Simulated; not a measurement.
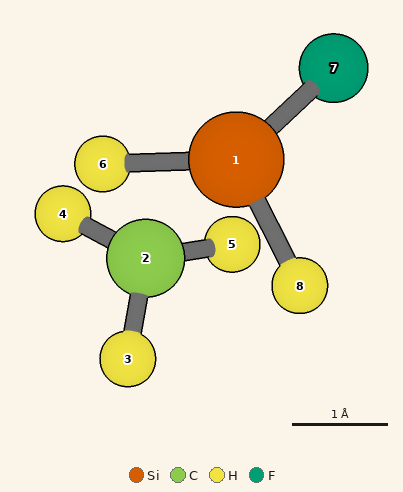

The input geometry (ball-and-stick view, seen at a tilt; atoms are numbered from 1 in the order of the input).

Run report: CH₅FSi, molecular dynamics (part 1 of 4)

- system: CH₅FSi
- method: RKS BLYP-D4/def2-SVP

It belongs to a series of runs on one base structure; here: dynamics from the highest image of the converged band. Figures and captions count atoms from 1; the log counts them from 0 in places.

## What the program printed
```
Engine: dft, aarch64-unknown-linux-gnu
Functional definition: BLYP
  parameter beta = 0.0042
  parameter a = 0.04918
  parameter b = 0.132
  parameter c = 0.2533
  parameter d = 0.349
  exchange = b88_x(beta = beta)
  correlation = lyp_c(a = a, b = b, c = c, d = d)
792 factors; their error is unknown
mean field evaluation 1: about -11692.8977 eV, gradient 6.7e1 eV
mean field evaluation 2: about -11657.5337 eV, gradient 1.2e2 eV
mean field evaluation 4: about -11704.5347 eV, gradient 9.5e0 eV
mean field evaluation 8: about -11704.9611 eV, gradient 2.0e-1 eV
mean field evaluation 16: about -11704.9108 eV, gradient 6.2e-5 eV
mean field -11704.91075044 eV, -430.1475362051 hartree, gradient 1.4e-5 eV, S^2 0.000000; 0 other end points of the search recorded, 0 dependent functions left out
the calculation of the forces begins
reference -11704.91103855 eV, -430.1475467932 hartree; 17, 17 occupied and 54, 54 virtual orbitals, 792 factors
md step     0: t =     0.00 fs  T =   100.0 K  F+E_penalty+E_count = -11705.18414820 eV  E_kin = 0.077556 eV  conserved = -11705.10659220 eV  (26 SCF iters)
these checks for a lower state are left out or cut short: starts, cluster_reference, orbital_swaps, neighbouring_geometries, increment
792 factors; their error is unknown
mean field -11704.90855509 eV, -430.1474555277 hartree, gradient 7.4e-6 eV, S^2 0.000000; 0 other end points of the search recorded, 0 dependent functions left out
the calculation of the forces begins
reference -11704.90884323 eV, -430.1474661167 hartree; 17, 17 occupied and 54, 54 virtual orbitals, 792 factors
md step     1: t =     0.50 fs  T =    97.8 K  F+E_penalty+E_count = -11705.18239252 eV  E_kin = 0.075822 eV  conserved = -11705.10657011 eV  (31 SCF iters)
[... from here on the SCF iterations and repeated set-up lines of each step are left out, up to the last step ...]
md step     2: t =     1.00 fs  T =    91.6 K  F+E_penalty+E_count = -11705.17753858 eV  E_kin = 0.071046 eV  conserved = -11705.10649222 eV  (31 SCF iters)
md step     3: t =     1.50 fs  T =    83.1 K  F+E_penalty+E_count = -11705.17083363 eV  E_kin = 0.064453 eV  conserved = -11705.10638044 eV  (30 SCF iters)
md step     4: t =     2.00 fs  T =    74.5 K  F+E_penalty+E_count = -11705.16404548 eV  E_kin = 0.057774 eV  conserved = -11705.10627136 eV  (30 SCF iters)
md step     5: t =     2.50 fs  T =    67.9 K  F+E_penalty+E_count = -11705.15887783 eV  E_kin = 0.052672 eV  conserved = -11705.10620572 eV  (29 SCF iters)
md step     6: t =     3.00 fs  T =    64.7 K  F+E_penalty+E_count = -11705.15635381 eV  E_kin = 0.050147 eV  conserved = -11705.10620698 eV  (30 SCF iters)
md step     7: t =     3.50 fs  T =    64.7 K  F+E_penalty+E_count = -11705.15645852 eV  E_kin = 0.050188 eV  conserved = -11705.10627034 eV  (30 SCF iters)
md step     8: t =     4.00 fs  T =    66.8 K  F+E_penalty+E_count = -11705.15821111 eV  E_kin = 0.051845 eV  conserved = -11705.10636575 eV  (30 SCF iters)
md step     9: t =     4.50 fs  T =    69.2 K  F+E_penalty+E_count = -11705.16012194 eV  E_kin = 0.053668 eV  conserved = -11705.10645368 eV  (31 SCF iters)
md step    10: t =     5.00 fs  T =    70.0 K  F+E_penalty+E_count = -11705.16080001 eV  E_kin = 0.054297 eV  conserved = -11705.10650309 eV  (30 SCF iters)
md step    11: t =     5.50 fs  T =    68.3 K  F+E_penalty+E_count = -11705.15944019 eV  E_kin = 0.052938 eV  conserved = -11705.10650171 eV  (29 SCF iters)
md step    12: t =     6.00 fs  T =    63.9 K  F+E_penalty+E_count = -11705.15602806 eV  E_kin = 0.049572 eV  conserved = -11705.10645564 eV  (31 SCF iters)
md step    13: t =     6.50 fs  T =    57.9 K  F+E_penalty+E_count = -11705.15125554 eV  E_kin = 0.044873 eV  conserved = -11705.10638272 eV  (29 SCF iters)
md step    14: t =     7.00 fs  T =    51.5 K  F+E_penalty+E_count = -11705.14624485 eV  E_kin = 0.039939 eV  conserved = -11705.10630599 eV  (30 SCF iters)
md step    15: t =     7.50 fs  T =    46.4 K  F+E_penalty+E_count = -11705.14219874 eV  E_kin = 0.035954 eV  conserved = -11705.10624469 eV  (30 SCF iters)
md step    16: t =     8.00 fs  T =    43.7 K  F+E_penalty+E_count = -11705.14008556 eV  E_kin = 0.033874 eV  conserved = -11705.10621206 eV  (30 SCF iters)
md step    17: t =     8.50 fs  T =    44.1 K  F+E_penalty+E_count = -11705.14041628 eV  E_kin = 0.034201 eV  conserved = -11705.10621561 eV  (28 SCF iters)
md step    18: t =     9.00 fs  T =    47.6 K  F+E_penalty+E_count = -11705.14313678 eV  E_kin = 0.036884 eV  conserved = -11705.10625310 eV  (29 SCF iters)
md step    19: t =     9.50 fs  T =    53.3 K  F+E_penalty+E_count = -11705.14765777 eV  E_kin = 0.041343 eV  conserved = -11705.10631480 eV  (29 SCF iters)
md step    20: t =    10.00 fs  T =    60.1 K  F+E_penalty+E_count = -11705.15301307 eV  E_kin = 0.046629 eV  conserved = -11705.10638370 eV  (30 SCF iters)
md step    21: t =    10.50 fs  T =    66.7 K  F+E_penalty+E_count = -11705.15813411 eV  E_kin = 0.051696 eV  conserved = -11705.10643795 eV  (30 SCF iters)
md step    22: t =    11.00 fs  T =    71.9 K  F+E_penalty+E_count = -11705.16219662 eV  E_kin = 0.055741 eV  conserved = -11705.10645590 eV  (29 SCF iters)
md step    23: t =    11.50 fs  T =    75.5 K  F+E_penalty+E_count = -11705.16495597 eV  E_kin = 0.058532 eV  conserved = -11705.10642377 eV  (30 SCF iters)
md step    24: t =    12.00 fs  T =    78.1 K  F+E_penalty+E_count = -11705.16695095 eV  E_kin = 0.060607 eV  conserved = -11705.10634405 eV  (30 SCF iters)
md step    25: t =    12.50 fs  T =    81.5 K  F+E_penalty+E_count = -11705.16945372 eV  E_kin = 0.063215 eV  conserved = -11705.10623883 eV  (29 SCF iters)
md step    26: t =    13.00 fs  T =    87.6 K  F+E_penalty+E_count = -11705.17411840 eV  E_kin = 0.067974 eV  conserved = -11705.10614443 eV  (30 SCF iters)
md step    27: t =    13.50 fs  T =    98.4 K  F+E_penalty+E_count = -11705.18241973 eV  E_kin = 0.076323 eV  conserved = -11705.10609629 eV  (29 SCF iters)
md step    28: t =    14.00 fs  T =   114.8 K  F+E_penalty+E_count = -11705.19511438 eV  E_kin = 0.089003 eV  conserved = -11705.10611097 eV  (30 SCF iters)
md step    29: t =    14.50 fs  T =   136.4 K  F+E_penalty+E_count = -11705.21199025 eV  E_kin = 0.105813 eV  conserved = -11705.10617736 eV  (29 SCF iters)
md step    30: t =    15.00 fs  T =   162.2 K  F+E_penalty+E_count = -11705.23203639 eV  E_kin = 0.125774 eV  conserved = -11705.10626249 eV  (29 SCF iters)
md step    31: t =    15.50 fs  T =   190.3 K  F+E_penalty+E_count = -11705.25394758 eV  E_kin = 0.147620 eV  conserved = -11705.10632765 eV  (30 SCF iters)
md step    32: t =    16.00 fs  T =   219.7 K  F+E_penalty+E_count = -11705.27672119 eV  E_kin = 0.170376 eV  conserved = -11705.10634515 eV  (30 SCF iters)
md step    33: t =    16.50 fs  T =   249.9 K  F+E_penalty+E_count = -11705.30009731 eV  E_kin = 0.193792 eV  conserved = -11705.10630581 eV  (30 SCF iters)
md step    34: t =    17.00 fs  T =   281.7 K  F+E_penalty+E_count = -11705.32471635 eV  E_kin = 0.218499 eV  conserved = -11705.10621775 eV  (30 SCF iters)
md step    35: t =    17.50 fs  T =   317.1 K  F+E_penalty+E_count = -11705.35200482 eV  E_kin = 0.245905 eV  conserved = -11705.10609972 eV  (30 SCF iters, 3 dispersion substeps)
md step    36: t =    18.00 fs  T =   358.3 K  F+E_penalty+E_count = -11705.38388767 eV  E_kin = 0.277914 eV  conserved = -11705.10597412 eV  (27 SCF iters, 3 dispersion substeps)
md step    37: t =    18.50 fs  T =   408.2 K  F+E_penalty+E_count = -11705.42243598 eV  E_kin = 0.316575 eV  conserved = -11705.10586141 eV  (30 SCF iters, 3 dispersion substeps)
md step    38: t =    19.00 fs  T =   469.0 K  F+E_penalty+E_count = -11705.46954050 eV  E_kin = 0.363763 eV  conserved = -11705.10577707 eV  (30 SCF iters, 3 dispersion substeps)
md step    39: t =    19.50 fs  T =   542.7 K  F+E_penalty+E_count = -11705.52666397 eV  E_kin = 0.420934 eV  conserved = -11705.10573001 eV  (30 SCF iters, 3 dispersion substeps)
md step    40: t =    20.00 fs  T =   630.5 K  F+E_penalty+E_count = -11705.59470034 eV  E_kin = 0.488978 eV  conserved = -11705.10572209 eV  (30 SCF iters, 3 dispersion substeps)
md step    41: t =    20.50 fs  T =   732.6 K  F+E_penalty+E_count = -11705.67395167 eV  E_kin = 0.568203 eV  conserved = -11705.10574829 eV  (30 SCF iters, 3 dispersion substeps)
md step    42: t =    21.00 fs  T =   849.0 K  F+E_penalty+E_count = -11705.76422001 eV  E_kin = 0.658421 eV  conserved = -11705.10579864 eV  (29 SCF iters, 3 dispersion substeps)
md step    43: t =    21.50 fs  T =   978.8 K  F+E_penalty+E_count = -11705.86498770 eV  E_kin = 0.759129 eV  conserved = -11705.10585902 eV  (29 SCF iters, 3 dispersion substeps)
md step    44: t =    22.00 fs  T =  1121.4 K  F+E_penalty+E_count = -11705.97564354 eV  E_kin = 0.869724 eV  conserved = -11705.10591987 eV  (29 SCF iters, 3 dispersion substeps)
md step    45: t =    22.50 fs  T =  1276.1 K  F+E_penalty+E_count = -11706.09566090 eV  E_kin = 0.989681 eV  conserved = -11705.10598008 eV  (29 SCF iters, 3 dispersion substeps)
md step    46: t =    23.00 fs  T =  1442.3 K  F+E_penalty+E_count = -11706.22463734 eV  E_kin = 1.118585 eV  conserved = -11705.10605253 eV  (29 SCF iters, 3 dispersion substeps)
md step    47: t =    23.50 fs  T =  1619.4 K  F+E_penalty+E_count = -11706.36211377 eV  E_kin = 1.255949 eV  conserved = -11705.10616458 eV  (29 SCF iters, 3 dispersion substeps)
md step    48: t =    24.00 fs  T =  1806.2 K  F+E_penalty+E_count = -11706.50716939 eV  E_kin = 1.400820 eV  conserved = -11705.10634948 eV  (29 SCF iters, 3 dispersion substeps)
md step    49: t =    24.50 fs  T =  2000.2 K  F+E_penalty+E_count = -11706.65791711 eV  E_kin = 1.551287 eV  conserved = -11705.10663037 eV  (29 SCF iters, 3 dispersion substeps)
md step    50: t =    25.00 fs  T =  2197.3 K  F+E_penalty+E_count = -11706.81113035 eV  E_kin = 1.704124 eV  conserved = -11705.10700610 eV  (28 SCF iters, 3 dispersion substeps)
md step    51: t =    25.50 fs  T =  2391.5 K  F+E_penalty+E_count = -11706.96221814 eV  E_kin = 1.854772 eV  conserved = -11705.10744634 eV  (28 SCF iters, 3 dispersion substeps)
md step    52: t =    26.00 fs  T =  2575.9 K  F+E_penalty+E_count = -11707.10563517 eV  E_kin = 1.997738 eV  conserved = -11705.10789766 eV  (28 SCF iters, 3 dispersion substeps)
md step    53: t =    26.50 fs  T =  2742.9 K  F+E_penalty+E_count = -11707.23562515 eV  E_kin = 2.127320 eV  conserved = -11705.10830473 eV  (28 SCF iters, 3 dispersion substeps)
md step    54: t =    27.00 fs  T =  2886.2 K  F+E_penalty+E_count = -11707.34702647 eV  E_kin = 2.238403 eV  conserved = -11705.10862394 eV  (28 SCF iters, 3 dispersion substeps)
md step    55: t =    27.50 fs  T =  3000.5 K  F+E_penalty+E_count = -11707.43591711 eV  E_kin = 2.327085 eV  conserved = -11705.10883169 eV  (26 SCF iters, 3 dispersion substeps)
md step    56: t =    28.00 fs  T =  3083.0 K  F+E_penalty+E_count = -11707.49996582 eV  E_kin = 2.391041 eV  conserved = -11705.10892481 eV  (27 SCF iters, 3 dispersion substeps)
md step    57: t =    28.50 fs  T =  3132.6 K  F+E_penalty+E_count = -11707.53846678 eV  E_kin = 2.429549 eV  conserved = -11705.10891739 eV  (28 SCF iters, 3 dispersion substeps)
md step    58: t =    29.00 fs  T =  3150.4 K  F+E_penalty+E_count = -11707.55212513 eV  E_kin = 2.443292 eV  conserved = -11705.10883309 eV  (28 SCF iters, 3 dispersion substeps)
md step    59: t =    29.50 fs  T =  3138.4 K  F+E_penalty+E_count = -11707.54269556 eV  E_kin = 2.433996 eV  conserved = -11705.10869952 eV  (28 SCF iters, 3 dispersion substeps)
md step    60: t =    30.00 fs  T =  3099.7 K  F+E_penalty+E_count = -11707.51256942 eV  E_kin = 2.404026 eV  conserved = -11705.10854312 eV  (28 SCF iters, 3 dispersion substeps)
md step    61: t =    30.50 fs  T =  3037.8 K  F+E_penalty+E_count = -11707.46438805 eV  E_kin = 2.356001 eV  conserved = -11705.10838730 eV  (28 SCF iters, 3 dispersion substeps)
md step    62: t =    31.00 fs  T =  2955.9 K  F+E_penalty+E_count = -11707.40071406 eV  E_kin = 2.292467 eV  conserved = -11705.10824748 eV  (29 SCF iters, 3 dispersion substeps)
md step    63: t =    31.50 fs  T =  2856.9 K  F+E_penalty+E_count = -11707.32380841 eV  E_kin = 2.215678 eV  conserved = -11705.10813081 eV  (29 SCF iters, 3 dispersion substeps)
md step    64: t =    32.00 fs  T =  2743.2 K  F+E_penalty+E_count = -11707.23554389 eV  E_kin = 2.127511 eV  conserved = -11705.10803261 eV  (29 SCF iters, 3 dispersion substeps)
md step    65: t =    32.50 fs  T =  2616.9 K  F+E_penalty+E_count = -11707.13748466 eV  E_kin = 2.029544 eV  conserved = -11705.10794030 eV  (29 SCF iters, 3 dispersion substeps)
md step    66: t =    33.00 fs  T =  2479.8 K  F+E_penalty+E_count = -11707.03110360 eV  E_kin = 1.923268 eV  conserved = -11705.10783541 eV  (29 SCF iters, 3 dispersion substeps)
md step    67: t =    33.50 fs  T =  2334.3 K  F+E_penalty+E_count = -11706.91807333 eV  E_kin = 1.810371 eV  conserved = -11705.10770280 eV  (29 SCF iters, 3 dispersion substeps)
md step    68: t =    34.00 fs  T =  2182.9 K  F+E_penalty+E_count = -11706.80051605 eV  E_kin = 1.692980 eV  conserved = -11705.10753641 eV  (29 SCF iters, 3 dispersion substeps)
md step    69: t =    34.50 fs  T =  2029.2 K  F+E_penalty+E_count = -11706.68109896 eV  E_kin = 1.573755 eV  conserved = -11705.10734407 eV  (29 SCF iters, 3 dispersion substeps)
md step    70: t =    35.00 fs  T =  1877.0 K  F+E_penalty+E_count = -11706.56289954 eV  E_kin = 1.455751 eV  conserved = -11705.10714863 eV  (30 SCF iters, 3 dispersion substeps)
md step    71: t =    35.50 fs  T =  1730.5 K  F+E_penalty+E_count = -11706.44904844 eV  E_kin = 1.342070 eV  conserved = -11705.10697845 eV  (30 SCF iters, 3 dispersion substeps)
md step    72: t =    36.00 fs  T =  1593.0 K  F+E_penalty+E_count = -11706.34228522 eV  E_kin = 1.235430 eV  conserved = -11705.10685572 eV  (30 SCF iters, 3 dispersion substeps)
md step    73: t =    36.50 fs  T =  1467.1 K  F+E_penalty+E_count = -11706.24463973 eV  E_kin = 1.137855 eV  conserved = -11705.10678521 eV  (28 SCF iters, 3 dispersion substeps)
md step    74: t =    37.00 fs  T =  1354.7 K  F+E_penalty+E_count = -11706.15743516 eV  E_kin = 1.050683 eV  conserved = -11705.10675191 eV  (25 SCF iters, 3 dispersion substeps)
md step    75: t =    37.50 fs  T =  1257.0 K  F+E_penalty+E_count = -11706.08161445 eV  E_kin = 0.974883 eV  conserved = -11705.10673171 eV  (29 SCF iters, 3 dispersion substeps)
md step    76: t =    38.00 fs  T =  1175.2 K  F+E_penalty+E_count = -11706.01811196 eV  E_kin = 0.911408 eV  conserved = -11705.10670380 eV  (29 SCF iters, 3 dispersion substeps)
md step    77: t =    38.50 fs  T =  1110.6 K  F+E_penalty+E_count = -11705.96801799 eV  E_kin = 0.861362 eV  conserved = -11705.10665553 eV  (28 SCF iters, 3 dispersion substeps)
md step    78: t =    39.00 fs  T =  1065.1 K  F+E_penalty+E_count = -11705.93263004 eV  E_kin = 0.826048 eV  conserved = -11705.10658197 eV  (29 SCF iters, 3 dispersion substeps)
md step    79: t =    39.50 fs  T =  1040.6 K  F+E_penalty+E_count = -11705.91355365 eV  E_kin = 0.807069 eV  conserved = -11705.10648441 eV  (29 SCF iters, 3 dispersion substeps)
md step    80: t =    40.00 fs  T =  1039.8 K  F+E_penalty+E_count = -11705.91277749 eV  E_kin = 0.806406 eV  conserved = -11705.10637166 eV  (28 SCF iters, 3 dispersion substeps)
md step    81: t =    40.50 fs  T =  1065.5 K  F+E_penalty+E_count = -11705.93259217 eV  E_kin = 0.826336 eV  conserved = -11705.10625624 eV  (29 SCF iters, 3 dispersion substeps)
md step    82: t =    41.00 fs  T =  1120.8 K  F+E_penalty+E_count = -11705.97537331 eV  E_kin = 0.869222 eV  conserved = -11705.10615116 eV  (28 SCF iters, 3 dispersion substeps)
md step    83: t =    41.50 fs  T =  1208.5 K  F+E_penalty+E_count = -11706.04330865 eV  E_kin = 0.937240 eV  conserved = -11705.10606876 eV  (27 SCF iters, 3 dispersion substeps)
md step    84: t =    42.00 fs  T =  1330.7 K  F+E_penalty+E_count = -11706.13808220 eV  E_kin = 1.032047 eV  conserved = -11705.10603492 eV  (28 SCF iters, 3 dispersion substeps)
md step    85: t =    42.50 fs  T =  1488.3 K  F+E_penalty+E_count = -11706.26035296 eV  E_kin = 1.154245 eV  conserved = -11705.10610814 eV  (28 SCF iters, 3 dispersion substeps)
md step    86: t =    43.00 fs  T =  1679.3 K  F+E_penalty+E_count = -11706.40880731 eV  E_kin = 1.302427 eV  conserved = -11705.10638079 eV  (28 SCF iters, 3 dispersion substeps)
md step    87: t =    43.50 fs  T =  1897.9 K  F+E_penalty+E_count = -11706.57883876 eV  E_kin = 1.471902 eV  conserved = -11705.10693722 eV  (28 SCF iters, 3 dispersion substeps)
md step    88: t =    44.00 fs  T =  2132.3 K  F+E_penalty+E_count = -11706.76149065 eV  E_kin = 1.653713 eV  conserved = -11705.10777815 eV  (27 SCF iters, 3 dispersion substeps)
md step    89: t =    44.50 fs  T =  2365.9 K  F+E_penalty+E_count = -11706.94367255 eV  E_kin = 1.834898 eV  conserved = -11705.10877416 eV  (27 SCF iters, 3 dispersion substeps)
md step    90: t =    45.00 fs  T =  2579.4 K  F+E_penalty+E_count = -11707.11020812 eV  E_kin = 2.000506 eV  conserved = -11705.10970190 eV  (27 SCF iters, 3 dispersion substeps)
md step    91: t =    45.50 fs  T =  2755.1 K  F+E_penalty+E_count = -11707.24712969 eV  E_kin = 2.136778 eV  conserved = -11705.11035180 eV  (27 SCF iters, 3 dispersion substeps)
md step    92: t =    46.00 fs  T =  2880.6 K  F+E_penalty+E_count = -11707.34473441 eV  E_kin = 2.234116 eV  conserved = -11705.11061828 eV  (25 SCF iters, 3 dispersion substeps)
md step    93: t =    46.50 fs  T =  2950.9 K  F+E_penalty+E_count = -11707.39910770 eV  E_kin = 2.288581 eV  conserved = -11705.11052626 eV  (26 SCF iters, 3 dispersion substeps)
md step    94: t =    47.00 fs  T =  2967.6 K  F+E_penalty+E_count = -11707.41172776 eV  E_kin = 2.301541 eV  conserved = -11705.11018656 eV  (27 SCF iters, 3 dispersion substeps)
md step    95: t =    47.50 fs  T =  2937.1 K  F+E_penalty+E_count = -11707.38765528 eV  E_kin = 2.277926 eV  conserved = -11705.10972967 eV  (27 SCF iters, 3 dispersion substeps)
md step    96: t =    48.00 fs  T =  2867.6 K  F+E_penalty+E_count = -11707.33324296 eV  E_kin = 2.223997 eV  conserved = -11705.10924599 eV  (27 SCF iters, 3 dispersion substeps)
md step    97: t =    48.50 fs  T =  2767.0 K  F+E_penalty+E_count = -11707.25475394 eV  E_kin = 2.145984 eV  conserved = -11705.10877019 eV  (28 SCF iters, 3 dispersion substeps)
md step    98: t =    49.00 fs  T =  2643.7 K  F+E_penalty+E_count = -11707.15863255 eV  E_kin = 2.050309 eV  conserved = -11705.10832305 eV  (28 SCF iters, 3 dispersion substeps)
md step    99: t =    49.50 fs  T =  2506.3 K  F+E_penalty+E_count = -11707.05171548 eV  E_kin = 1.943788 eV  conserved = -11705.10792732 eV  (28 SCF iters, 3 dispersion substeps)
md step   100: t =    50.00 fs  T =  2363.2 K  F+E_penalty+E_count = -11706.94037953 eV  E_kin = 1.832789 eV  conserved = -11705.10759014 eV  (28 SCF iters, 3 dispersion substeps)
md step   101: t =    50.50 fs  T =  2220.9 K  F+E_penalty+E_count = -11706.82975497 eV  E_kin = 1.722453 eV  conserved = -11705.10730215 eV  (28 SCF iters, 3 dispersion substeps)
md step   102: t =    51.00 fs  T =  2084.5 K  F+E_penalty+E_count = -11706.72372628 eV  E_kin = 1.616681 eV  conserved = -11705.10704548 eV  (29 SCF iters, 3 dispersion substeps)
md step   103: t =    51.50 fs  T =  1958.3 K  F+E_penalty+E_count = -11706.62562975 eV  E_kin = 1.518810 eV  conserved = -11705.10681928 eV  (28 SCF iters, 3 dispersion substeps)
md step   104: t =    52.00 fs  T =  1846.4 K  F+E_penalty+E_count = -11706.53865028 eV  E_kin = 1.432010 eV  conserved = -11705.10664076 eV  (28 SCF iters, 3 dispersion substeps)
md step   105: t =    52.50 fs  T =  1752.2 K  F+E_penalty+E_count = -11706.46547742 eV  E_kin = 1.358949 eV  conserved = -11705.10652834 eV  (28 SCF iters, 3 dispersion substeps)
md step   106: t =    53.00 fs  T =  1677.9 K  F+E_penalty+E_count = -11706.40780689 eV  E_kin = 1.301313 eV  conserved = -11705.10649372 eV  (29 SCF iters, 3 dispersion substeps)
md step   107: t =    53.50 fs  T =  1624.0 K  F+E_penalty+E_count = -11706.36605968 eV  E_kin = 1.259519 eV  conserved = -11705.10654030 eV  (29 SCF iters, 3 dispersion substeps)
md step   108: t =    54.00 fs  T =  1589.3 K  F+E_penalty+E_count = -11706.33930007 eV  E_kin = 1.232634 eV  conserved = -11705.10666635 eV  (29 SCF iters, 3 dispersion substeps)
md step   109: t =    54.50 fs  T =  1571.0 K  F+E_penalty+E_count = -11706.32528562 eV  E_kin = 1.218424 eV  conserved = -11705.10686157 eV  (28 SCF iters, 3 dispersion substeps)
```

Run time: the BLYP-D4/def2-SVP dynamics run behind this (8 atoms in its input) needed 4.6 min on one thread of Arm Neoverse V2, with a peak memory of 0.12 GiB. Launch command: `dft run input.yaml --threads 1 --pin off --max-ram 2048MiB --backend cpu --events-out ev --progress --plain --runs-dir out`. The host was shared, so the time is rough. The program was a development build.
